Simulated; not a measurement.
The system is Ir(111) film of 3 layers.

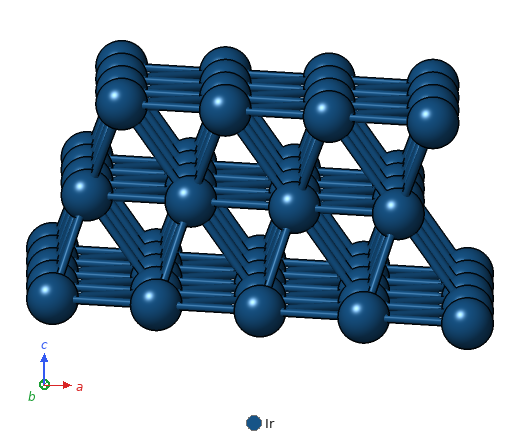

The structure (iridium blue). 4×4×1 cells are drawn. Some periodic images of atoms are drawn too.

The cell holds 3 atoms: 3 Ir. Cell: a = 2.651 Å, b = 2.651 Å, c = 32.668 Å, α = 90.0°, β = 90.0°, γ = 120.0°. It derives from Ir. Vacuum lies along c.

```xyz
3
Lattice="2.6506 0.0000 0.0000 -1.3253 2.2955 0.0000 0.0000 0.0000 32.6681" Properties=species:S:1:pos:R:3
Ir    0.0000    0.0000    5.5531
Ir    0.0000    1.5303    7.7170
Ir    1.3253    0.7652    9.8809
```

Level of theory: DFT LDA, scalar-relativistic, plane waves, PAW. Settings: cutoff 420 eV, 12×12×1 k-mesh, Methfessel-Paxton occupations, smearing width 0.2 eV, 24×24×1 scattering mesh, 3×3×1 q-mesh. Values taken over the cell's volume include its vacuum. No spin–orbit coupling, which matters for Ir. The structure is a hand-built model.

The cell's resistivity over its height.

**Question.** What does the calculation give for the sheet resistance against temperature?

Above the Debye range the phonon population grows as T, and so does the scattering: the resistivity is close to linear in T. The sheet resistance, along x is 80.3 Ω/square at 300 K.

Table of sheet resistance, along x by temperature:

```csv
temperature (K),"sheet resistance, along x (Ω/square)"
20,0.0465
50,3.43
77,11.2
100,18.9
150,35.1
200,50.6
300,80.3
400,109
600,167
800,225
```

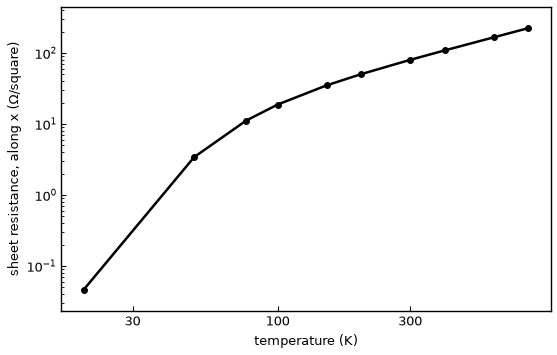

Sheet resistance, along x, plotted against temperature.

The run (DFPT phonons and electron-phonon coupling, LDA, Ir, 3 atoms, k-mesh 12×12×1, cutoff 420 eV, q-mesh 3×3×1, dense mesh 24×24×1) took 8.8 min on 4 threads of Arm Neoverse V1, shared host.

[Logs are printed without paths, hosts, clocks, repeated set-up lines and the standing remarks that a program may print on its own settings, such as how far it seeks lower states.]

[Hosts, paths, dates, database ids (printed as entryN), source tags and the programs' standing remarks are cut or masked in the printed files.]
